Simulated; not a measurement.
# WH₄O₂F₄: nudged elastic band

- system: WH₄O₂F₄
- method: RKS revPBE/def2-SVP

One setting was made poor on purpose. It belongs to a series of runs on one base structure; here: band between the two ends. Figures and captions count atoms from 1; the log counts them from 0 in places.

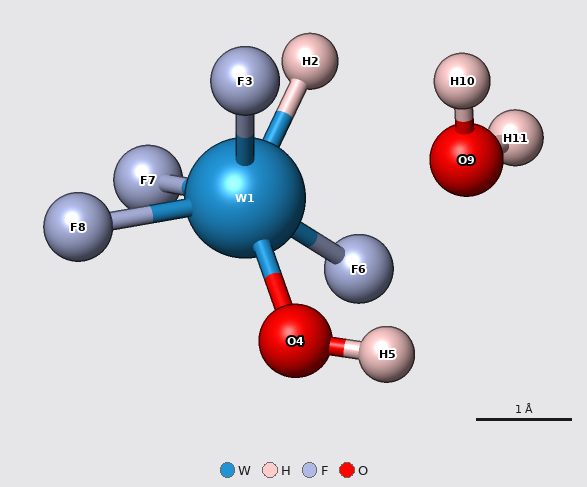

**Figure 1.** The starting structure (ball-and-stick view, seen at a tilt; atoms are numbered from 1 in the order of the input). Sticks mark near contacts. Bond lengths as drawn: F–W 1.89 to 1.92 Å, H–O 0.98 Å, H–W 1.72 Å and O–W 1.91 Å.

**Input file**
```yaml
crystal:
  periodic: [false, false, false]
  atoms:
    - { symbol: W, position_ang: [0.064909, -0.058903, -0.204006] }
    - { symbol: H, position_ang: [0.752842, -0.776357, 1.199367] }
    - { symbol: F, position_ang: [1.944902, 0.069494, -0.477797] }
    - { symbol: O, position_ang: [-0.334128, 1.675193, -0.889413] }
    - { symbol: H, position_ang: [-0.27928, 2.433713, -0.273003] }
    - { symbol: F, position_ang: [-1.265993, 0.390423, 1.098569] }
    - { symbol: F, position_ang: [-0.912247, -1.678457, -0.117535] }
    - { symbol: F, position_ang: [0.128401, -0.648359, -1.999676] }
    - { symbol: O, position_ang: [1.01162, 1.591866, 1.38024] }
    - { symbol: H, position_ang: [1.971758, 1.398819, 1.390314] }
    - { symbol: H, position_ang: [0.689414, 1.34587, 2.27134] }
basis:
  gaussian: { orbitals: def2-SVP }
hamiltonian:
  xc: revpbe
neb:
  order_check: false
  images: 5
  f_tol: 0.5
  max_iterations: 60
  final_atoms:
    - { symbol: W, position_ang: [0.60166438, 0.29184038, -0.50943405] }
    - { symbol: H, position_ang: [-1.19049105, 0.22296217, 3.69958582] }
    - { symbol: F, position_ang: [1.75053441, 0.24943854, -2.01433806] }
    - { symbol: O, position_ang: [0.01198033, 2.06001062, -0.8473883] }
    - { symbol: H, position_ang: [-0.76757675, 2.34976224, -1.35812727] }
    - { symbol: F, position_ang: [-0.49982973, 0.15826252, 1.01554675] }
    - { symbol: F, position_ang: [0.90270288, -1.56089051, -0.30609842] }
    - { symbol: F, position_ang: [-0.78505043, -0.22264076, -1.69407076] }
    - { symbol: O, position_ang: [2.07643242, 0.84919449, 0.49752884] }
    - { symbol: H, position_ang: [3.02365718, 1.06664749, 0.44829607] }
    - { symbol: H, position_ang: [-1.35182563, 0.27871482, 4.44689938] }
  initial_path:
    images:
      - { positions_ang: [[0.064909, -0.058903, -0.204006], [0.752842, -0.776357, 1.199367], [1.944902, 0.069494, -0.477797], [-0.334128, 1.675193, -0.889413], [-0.27928, 2.433713, -0.273003], [-1.265993, 0.390423, 1.098569], [-0.912247, -1.678457, -0.117535], [0.128401, -0.648359, -1.999676], [1.01162, 1.591866, 1.38024], [1.971758, 1.398819, 1.390314], [0.689414, 1.34587, 2.27134]] }
      - { positions_ang: [[0.033689, -0.0379951, -0.12657782], [0.55013533, -0.51880932, 1.49657239], [1.90149479, 0.04277794, -0.36080016], [-0.22709648, 1.76471149, -0.58159437], [-0.42013685, 2.38526973, -0.38842866], [-1.46805611, 0.26638053, 0.79350052], [-0.62274445, -1.73434147, -0.0707628], [0.02433826, -0.42872114, -1.93818448], [1.17765887, 1.56896887, 1.12457335], [2.07400698, 1.28672772, 1.28653581], [0.74890867, 1.14833275, 2.1435662]] }
      - { positions_ang: [[0.00246901, -0.0170872, -0.04914964], [0.34742866, -0.26126165, 1.79377778], [1.85808757, 0.01606187, -0.24380332], [-0.12006496, 1.85422998, -0.27377573], [-0.5609937, 2.33682647, -0.50385432], [-1.67011922, 0.14233806, 0.48843205], [-0.33324191, -1.79022594, -0.02399059], [-0.07972448, -0.20908327, -1.87669295], [1.34369774, 1.54607174, 0.8689067], [2.17625596, 1.17463645, 1.18275763], [0.80840334, 0.95079549, 2.0157924]] }
      - { positions_ang: [[-0.02875099, 0.0038207, 0.02827855], [0.14472199, -0.00371397, 2.09098317], [1.81468036, -0.01065419, -0.12680647], [-0.01303345, 1.94374847, 0.0340429], [-0.70185055, 2.2883832, -0.61927999], [-1.87218233, 0.01829559, 0.18336357], [-0.04373936, -1.84611041, 0.02278161], [-0.18378722, 0.01055459, -1.81520143], [1.50973661, 1.52317461, 0.61324006], [2.27850494, 1.06254517, 1.07897944], [0.867898, 0.75325824, 1.8880186]] }
      - { positions_ang: [[0.18138747, 0.09982726, -0.15095898], [-0.30034902, 0.07184474, 2.62718405], [1.79329837, 0.07604339, -0.75598367], [-0.00469552, 1.98250252, -0.2597675], [-0.72375929, 2.30884288, -0.86556241], [-1.41473146, 0.06495124, 0.46075796], [0.27174139, -1.75103711, -0.08684506], [-0.38420829, -0.06717719, -1.77482454], [1.69863521, 1.29851457, 0.57466965], [2.52688902, 1.06391261, 0.86875165], [0.12799013, 0.5950771, 2.74097886]] }
      - { positions_ang: [[0.39152592, 0.19583382, -0.33019652], [-0.74542004, 0.14740345, 3.16338494], [1.77191639, 0.16274096, -1.38516087], [0.0036424, 2.02125657, -0.5535779], [-0.74566802, 2.32930256, -1.11184484], [-0.9572806, 0.11160688, 0.73815235], [0.58722213, -1.65596381, -0.19647174], [-0.58462936, -0.14490898, -1.73444765], [1.88753382, 1.07385453, 0.53609924], [2.7752731, 1.06528005, 0.65852386], [-0.61191775, 0.43689596, 3.59393912]] }
      - { positions_ang: [[0.60166438, 0.29184038, -0.50943405], [-1.19049105, 0.22296217, 3.69958582], [1.75053441, 0.24943854, -2.01433806], [0.01198033, 2.06001062, -0.8473883], [-0.76757675, 2.34976224, -1.35812727], [-0.49982973, 0.15826252, 1.01554675], [0.90270288, -1.56089051, -0.30609842], [-0.78505043, -0.22264076, -1.69407076], [2.07643242, 0.84919449, 0.49752884], [3.02365718, 1.06664749, 0.44829607], [-1.35182563, 0.27871482, 4.44689938]] }
```

Hardware: 4 threads of AMD EPYC (Zen 5), 32 GiB of memory available, shared host.

Run as:
```bash
dft run input.yaml --threads 4 --pin off --max-ram 5120MiB --backend cpu --events-out ev --progress --plain --runs-dir out
```

**Output**
```
Engine: dft, x86_64-unknown-linux-gnu
Functional definition: revPBE
  parameter kappa = 1.245
  parameter beta = 0.06672455060314922
  exchange = pbe_x(kappa = kappa, mu = beta*pi^2/3)
  correlation = pbe_c(beta = beta)
1417 factors; their error is unknown
mean field evaluation 1: about -16826.5697 eV, gradient 9.9e1 eV
mean field evaluation 2: about -16576.7493 eV, gradient 3.2e2 eV
mean field evaluation 4: about -16840.8119 eV, gradient 4.0e1 eV
mean field evaluation 8: about -16843.6844 eV, gradient 1.4e0 eV
mean field evaluation 16: about -16843.6110 eV, gradient 1.1e-2 eV
mean field -16843.61102864 eV, -618.9912882930 hartree, gradient 7.5e-5 eV, S^2 0.000000; 0 other end points of the search recorded, 0 dependent functions left out
the calculation of the forces begins
reference -16843.61111885 eV, -618.9912916080 hartree; 35, 35 occupied and 101, 101 virtual orbitals, 1417 factors
1417 factors; their error is unknown
mean field evaluation 32: about -16844.6046 eV, gradient 2.5e-1 eV
mean field -16844.53193285 eV, -619.0251308982 hartree, gradient 3.2e-5 eV, S^2 0.000000; 0 other end points of the search recorded, 0 dependent functions left out
[... from here on the field's lines of each further geometry are left out, up to the last ...]
NEB iter   1: max|band force component| = 4.147e1 eV/Å  barrier→ = 9.3383 eV  barrier← = 10.2592 eV  Δτ_max = 0.2000 Å  (357 SCF iters)
NEB iter   2: max|band force component| = 6.561e0 eV/Å  barrier→ = 4.3705 eV  barrier← = 5.2914 eV  Δτ_max = 0.2000 Å  (222 SCF iters)
NEB iter   3: max|band force component| = 3.072e0 eV/Å  barrier→ = 2.2641 eV  barrier← = 3.1850 eV  Δτ_max = 0.2000 Å  (199 SCF iters)
NEB iter   4: max|band force component| = 2.125e0 eV/Å  barrier→ = 1.1603 eV  barrier← = 2.0812 eV  Δτ_max = 0.1975 Å  (203 SCF iters)
NEB iter   5: max|band force component| = 2.088e0 eV/Å  barrier→ = 1.0121 eV  barrier← = 1.9330 eV  Δτ_max = 0.1011 Å  (181 SCF iters)
NEB iter   6: max|band force component| = 1.926e0 eV/Å  barrier→ = 0.8828 eV  barrier← = 1.8037 eV  Δτ_max = 0.0503 Å  (189 SCF iters)
NEB iter   7: max|band force component| = 6.637e-1 eV/Å  barrier→ = 0.7848 eV  barrier← = 1.7057 eV  Δτ_max = 0.1015 Å  (172 SCF iters)
NEB iter   8: max|band force component| = 8.896e-1 eV/Å  barrier→ = 0.6615 eV  barrier← = 1.5824 eV  Δτ_max = 0.0502 Å  (186 SCF iters)
NEB iter   9: max|band force component| = 6.045e-1 eV/Å  barrier→ = 0.5774 eV  barrier← = 1.4983 eV  Δτ_max = 0.1012 Å  (164 SCF iters)
NEB iter  10: max|band force component| = 5.534e-1 eV/Å  barrier→ = 0.5282 eV  barrier← = 1.4491 eV  Δτ_max = 0.1000 Å  (184 SCF iters)
the calculation of the forces begins
reference -16844.52742418 eV, -619.0249652077 hartree; 35, 35 occupied and 101, 101 virtual orbitals, 1417 factors
1417 factors; their error is unknown
mean field evaluation 672: about -16843.2182 eV, gradient 1.8e-1 eV
mean field -16843.14307080 eV, -618.9740911594 hartree, gradient 1.3e-5 eV, S^2 0.000000; 1 other end points of the search recorded, 0 dependent functions left out
the calculation of the forces begins
reference -16843.14316124 eV, -618.9740944832 hartree; 35, 35 occupied and 101, 101 virtual orbitals, 1417 factors
NEB iter  11: max|band force component| = 3.792e-1 eV/Å  barrier→ = 0.4680 eV  barrier← = 1.3889 eV  CI = image 1  Δτ_max = 0.0000 Å  (352 SCF iters)
```

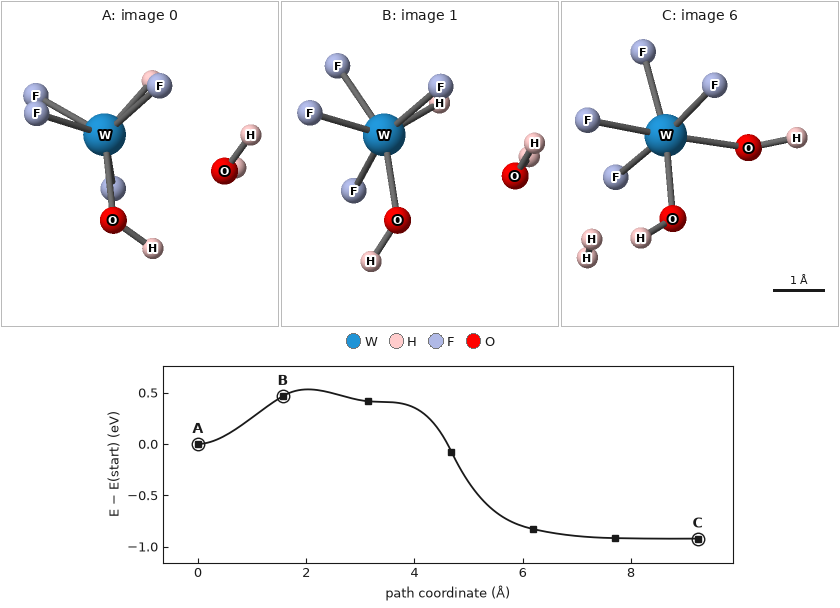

**Figure 2.** Images of the last band (counted from 0; ball-and-stick, seen at a tilt) above the energy along the path; the line is a cubic interpolation that uses the forces. The highest image is number 1, 0.468 eV above the start and 1.389 eV above the end (the climbing image); the end lies 0.921 eV below the start. The path is 9.23 Å long. The band converged in 11 iterations.

```
Total energy: -16843.14316124 eV, -618.9740944832 hartree
Atom 0 at     0.026225     0.034273    -0.175346 Å, force    -0.415409     0.084502    -0.218195 eV/Å
Atom 1 at     0.436679    -0.514921     1.400584 Å, force     0.219514    -0.128333     0.002555 eV/Å
Atom 2 at     1.885560    -0.056725    -0.425122 Å, force     0.190278    -0.008151     0.060258 eV/Å
Atom 3 at    -0.091621     1.883914    -0.637048 Å, force    -0.053766    -0.155040     0.006687 eV/Å
Atom 4 at    -0.915911     2.373327    -0.817699 Å, force     0.064481    -0.007476    -0.088996 eV/Å
Atom 5 at    -1.671816     0.358901     0.583069 Å, force     0.098736     0.025432     0.170060 eV/Å
Atom 6 at    -0.522699    -1.787700    -0.028345 Å, force    -0.152181     0.052694    -0.049769 eV/Å
Atom 7 at    -0.167370    -0.491934    -1.994326 Å, force     0.116091     0.033613     0.037319 eV/Å
Atom 8 at     1.328482     1.565240     1.638945 Å, force    -0.045162    -0.059088     0.183558 eV/Å
Atom 9 at     2.237496     1.324586     1.363099 Å, force    -0.013001     0.069050    -0.045896 eV/Å
Atom 10 at     1.227175     1.054341     2.470589 Å, force    -0.009581     0.092795    -0.057580 eV/Å
Dipole moment:     0.268107     0.584797     0.457113 e Å
this run last wrote the band of iteration 11 to [file]
```

**The last band as extended XYZ (Å, eV, eV/Å)**
```
11
Properties=species:S:1:pos:R:3:forces:R:3 image=0 energy=-16843.61103
W     0.0649   -0.0589   -0.2040    0.0227   0.0016   0.0126
H     0.7528   -0.7764    1.1994   -0.0070  -0.0131  -0.0061
F     1.9449    0.0695   -0.4778   -0.0102   0.0015   0.0007
O    -0.3341    1.6752   -0.8894    0.0030  -0.0148  -0.0078
H    -0.2793    2.4337   -0.2730    0.0012   0.0202   0.0161
F    -1.2660    0.3904    1.0986    0.0028  -0.0001  -0.0031
F    -0.9122   -1.6785   -0.1175    0.0013   0.0008   0.0033
F     0.1284   -0.6484   -1.9997   -0.0030  -0.0022  -0.0010
O     1.0116    1.5919    1.3802   -0.0209   0.0075   0.0078
H     1.9718    1.3988    1.3903    0.0092  -0.0039  -0.0038
H     0.6894    1.3459    2.2713    0.0010   0.0026  -0.0188
11
Properties=species:S:1:pos:R:3:forces:R:3 image=1 energy=-16843.14307
W     0.0262    0.0343   -0.1753   -0.4154   0.0845  -0.2182
H     0.4367   -0.5149    1.4006    0.2195  -0.1283   0.0026
F     1.8856   -0.0567   -0.4251    0.1903  -0.0082   0.0603
O    -0.0916    1.8839   -0.6370   -0.0538  -0.1550   0.0067
H    -0.9159    2.3733   -0.8177    0.0645  -0.0075  -0.0890
F    -1.6718    0.3589    0.5831    0.0987   0.0254   0.1701
F    -0.5227   -1.7877   -0.0283   -0.1522   0.0527  -0.0498
F    -0.1674   -0.4919   -1.9943    0.1161   0.0336   0.0373
O     1.3285    1.5652    1.6389   -0.0452  -0.0591   0.1836
H     2.2375    1.3246    1.3631   -0.0130   0.0691  -0.0459
H     1.2272    1.0543    2.4706   -0.0096   0.0928  -0.0576
11
Properties=species:S:1:pos:R:3:forces:R:3 image=2 energy=-16843.19415
W     0.0938    0.1622   -0.0874   -0.0026  -0.1103   0.2222
H    -0.2487    0.0419    1.6134   -0.1486   0.0263  -0.1233
F     1.8942    0.0211   -0.7023    0.0003   0.0369  -0.1225
O    -0.1501    2.0029   -0.4167   -0.1079   0.0078  -0.0818
H    -0.9537    2.4671   -0.7168    0.0162   0.0541   0.0157
F    -1.8094    0.1086    0.1563   -0.0612   0.0379  -0.2086
F     0.1908   -1.7003    0.2814    0.1600   0.0025   0.0662
F    -0.4655   -0.3945   -1.8156   -0.0626   0.0012   0.0021
O     1.5452    1.2418    1.4432    0.0790  -0.0975   0.0890
H     2.4760    0.9443    1.3541   -0.0341  -0.0501  -0.1062
H     1.1996    0.8482    2.2689    0.1615   0.0913   0.2473
11
Properties=species:S:1:pos:R:3:forces:R:3 image=3 energy=-16843.68476
W     0.3181    0.3019   -0.2071    0.1559   0.1205  -0.1962
H    -0.2654    0.0989    2.3758   -0.0220   0.0704   0.7318
F     1.9827   -0.0832   -1.0436    0.0381   0.0255  -0.3892
O    -0.1803    2.1064   -0.4860    0.0419   0.0740  -0.1611
H    -1.0781    2.4230   -0.7011   -0.0554  -0.0154  -0.0408
F    -1.5088    0.1399    0.3448    0.2832   0.0710   0.1576
F     0.3148   -1.4843    0.4038    0.0685   0.0924   0.0973
F    -0.2643   -0.1196   -1.9464    0.0676  -0.0020  -0.0242
O     1.5510    1.0232    1.0638    0.0877  -0.1287  -0.3038
H     2.5135    0.8736    1.0066    0.0856   0.0307  -0.1339
H     0.3891    0.4636    2.5680   -0.7511  -0.3382   0.2625
11
Properties=species:S:1:pos:R:3:forces:R:3 image=4 energy=-16844.43958
W     0.3769    0.3066   -0.4319   -0.0193   0.0199   0.0373
H    -0.4999    0.1148    3.1826   -0.0232   0.0019   0.0685
F     1.9486    0.2604   -1.4840    0.0418   0.0165  -0.0454
O    -0.1172    2.0740   -0.8645   -0.0132  -0.0052  -0.0136
H    -0.9753    2.5162   -0.9962    0.0142   0.0134  -0.0430
F    -1.2249    0.2532    0.5758    0.0276  -0.0002  -0.0040
F     0.4986   -1.5132    0.0564    0.0387   0.0121  -0.0347
F    -0.4460   -0.3097   -2.0148   -0.0471  -0.0161  -0.0081
O     1.5213    0.8287    0.9681   -0.0071  -0.0074  -0.0609
H     2.4835    0.8199    1.1174    0.0032  -0.0250   0.0321
H     0.2066    0.3926    3.2694   -0.0157  -0.0101   0.0717
11
Properties=species:S:1:pos:R:3:forces:R:3 image=5 energy=-16844.52733
W     0.4440    0.3057   -0.4903    0.0010  -0.0141   0.0022
H    -0.7084    0.2010    3.4882    0.0017   0.0017   0.0026
F     1.8734    0.2781   -1.7318   -0.0010   0.0032  -0.0018
O    -0.0684    2.0778   -0.9049    0.0064   0.0215   0.0048
H    -0.7506    2.4127   -1.5157   -0.0017  -0.0093  -0.0090
F    -0.9454    0.1621    0.7767   -0.0006  -0.0016  -0.0037
F     0.6899   -1.5499   -0.2415    0.0030  -0.0012  -0.0029
F    -0.6648   -0.2006   -1.9402   -0.0044   0.0027   0.0028
O     1.6962    0.8267    0.7995    0.0017  -0.0062  -0.0118
H     2.6504    0.9613    0.9351   -0.0024   0.0041   0.0067
H    -0.4441    0.2683    4.2034   -0.0037  -0.0007   0.0100
11
Properties=species:S:1:pos:R:3:forces:R:3 image=6 energy=-16844.53193
W     0.6017    0.2918   -0.5094    0.0028  -0.0012   0.0024
H    -1.1905    0.2230    3.6996   -0.0059   0.0019   0.0271
F     1.7505    0.2494   -2.0143   -0.0127   0.0015   0.0142
O     0.0120    2.0600   -0.8474   -0.0133  -0.0004  -0.0106
H    -0.7676    2.3498   -1.3581    0.0136  -0.0049   0.0089
F    -0.4998    0.1583    1.0155    0.0122   0.0004  -0.0157
F     0.9027   -1.5609   -0.3061    0.0000   0.0034   0.0015
F    -0.7851   -0.2226   -1.6941    0.0120   0.0077   0.0100
O     2.0764    0.8492    0.4975    0.0006  -0.0030  -0.0122
H     3.0237    1.0666    0.4483   -0.0150  -0.0034   0.0018
H    -1.3518    0.2787    4.4469    0.0055  -0.0019  -0.0274
```

**Summary**

```csv
quantity,value
outcome,converged
"highest image above the start",0.468 eV
"highest image above the end",1.389 eV
wall time,43 s (CPU time 2.7 min)
peak memory,0.22 GiB
```

A deliberately poor setting: loose force. Whether the highest image is a saddle point, and of what order, was not checked.
